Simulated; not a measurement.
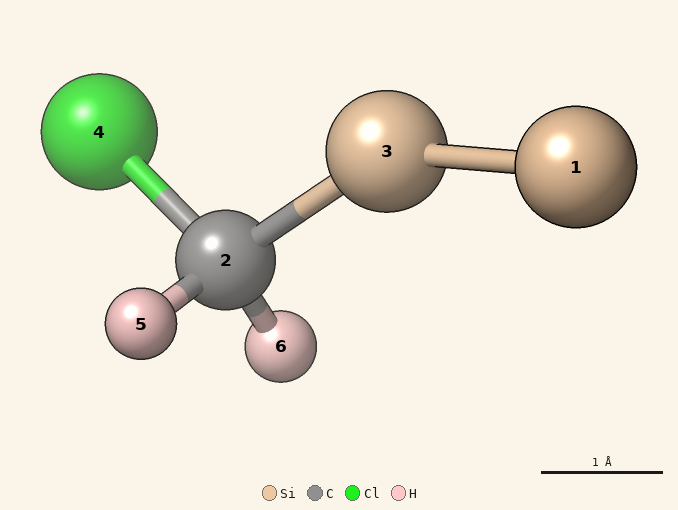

Orthographic view. Depth is shown by fading: the farther an atom, the more it takes the colour of the background. Charge −1, singlet. Computed geometry: PBE0-D4/def2-TZVPD optimisation. No frequency run is at hand to confirm it as a minimum.

Give the geometry as a Z-matrix, atoms in numerical order, with these reference atoms: 2 to 1; 3 to 2, 1; 4 to 2, 3, 1; 5 to 2, 4, 3; 6 to 2, 5, 4.

```
Si 
C    1   3.851
Si   2   1.913   1    16.6
Cl   2   1.829   3   116.1   1   180.0
H    2   1.089   4   104.9   3   122.6
H    2   1.089   5   108.9   4  -111.9
```

A run of the PBE0-D4/def2-TZVPD calculation behind this (6 atoms in its input) took 58 s on 2 threads of Arm Neoverse V2. The host was shared, so the time is rough. The program was a development build.
